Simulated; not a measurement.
**CH6O2Si···HF: density, localisation and related maps**

```xyz
12

Si   -1.1577    0.4574   -0.4121
F     1.6831    1.3526   -0.2026
O     0.1369   -0.6507   -0.3767
C     0.4858   -1.4176    0.7789
H    -2.3453   -0.1187   -1.1106
H    -1.4584    0.8307    1.0133
H     1.2052    0.6055   -0.4984
O    -0.5693    1.7240   -1.4103
H     1.0123   -0.7904    1.5314
H    -0.4027   -1.8819    1.2582
H     1.1653   -2.2314    0.4580
H     0.2448    2.1204   -1.0290
```

Not at a stationary point (largest force 1.8 eV/Å).

Method: RKS PBE-D4/def2-SVP.

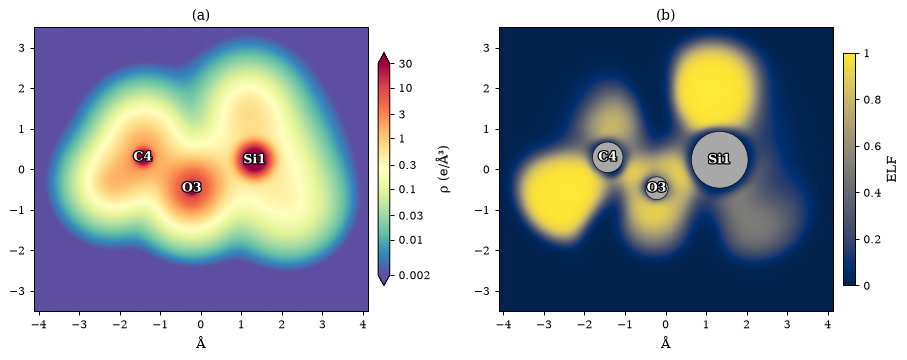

Figure 1. (a) total electron density; (b) electron localisation function on the plane of atoms Si1, O3 and C4. Grey discs cover the atomic cores in the ELF map.

Read the bonding off the picture.

Answer. Atoms in the plane: Si, O and C.
C–O (1.43 Å): the density is about 1.9 e/Å³ at the midpoint, with its minimum of 1.6 e/Å³ about 0.5 Å from C; the ELF peaks at about 0.90 between the atoms (a shared but strongly polarised pair).
Si–O (1.70 Å): ρ at the midpoint is about 0.98 e/Å³; the ELF peaks at about 0.90 between the atoms, as expected for a polar covalent bond.
The ELF also peaks beside O3, away from the bonds: lone-pair regions.

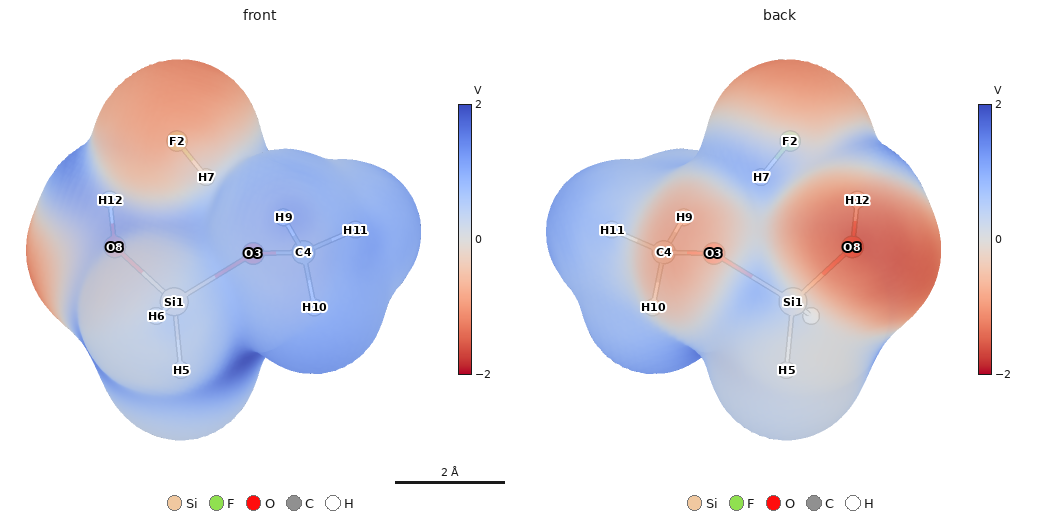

Figure 2. The electrostatic potential painted on the density surface at 0.002 e/bohr³, seen from the front and from behind; the colour scale runs from red (negative) to blue (positive).

Which sites attract a positive test charge, and which a negative one?

Answer. A positive charge is drawn to the negative regions and a negative charge to the positive ones. The most negative region (about −1.5 V) lies over O8, the most positive (about +1.8 V) over Si1. O8 is a likely acceptor of a hydrogen bond.

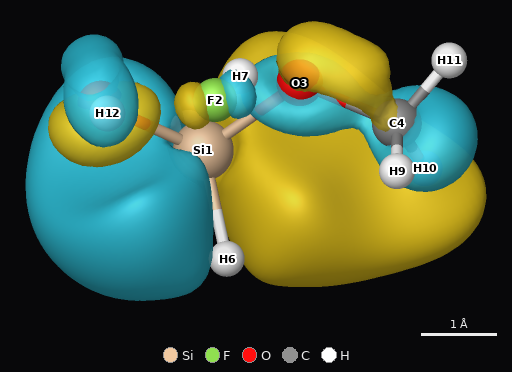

Figure 3. One frontier orbital at ±0.08 Å⁻³ᐟ² (yellow and cyan are the two phases), seen from one side.

Which orbital is it: HOMO or LUMO?

Answer. The LUMO, at −0.24 eV. It lies mainly on Si1 (about 50 %), O8 (about 10 %), H10 (about 10 %), C4 (about 5 %), O3 (about 5 %) and H6 (about 5 %).

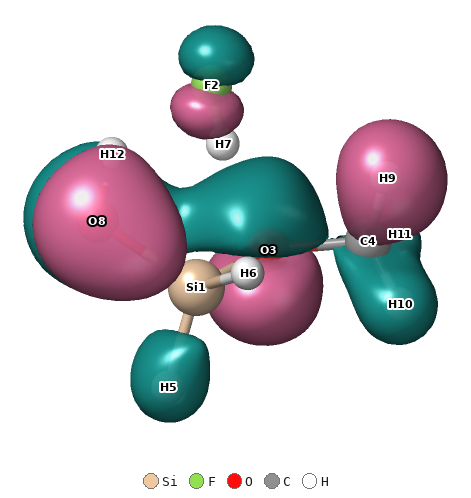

Figure 4. The HOMO−1 at ±0.08 Å⁻³ᐟ² (teal and pink are the two phases), seen at a tilt.

What is the character of this orbital?

Answer. Its weight (Hirshfeld) is mainly on O8 (about 40 %), O3 (about 30 %) and C4 (about 5 %). Its energy is −7.42 eV.

Timing: the PBE-D4/def2-SVP relaxation behind this (12 atoms in its input) took 27 s (wall time) on 2 threads of Intel Xeon 6975P-C (Granite Rapids), with a peak memory of 0.17 GiB. The command was `dft run input.yaml --threads 2 --pin off --max-ram 3072MiB --backend cpu --events-out ev --progress --plain --runs-dir out`. The host was shared, and the program was a development build.
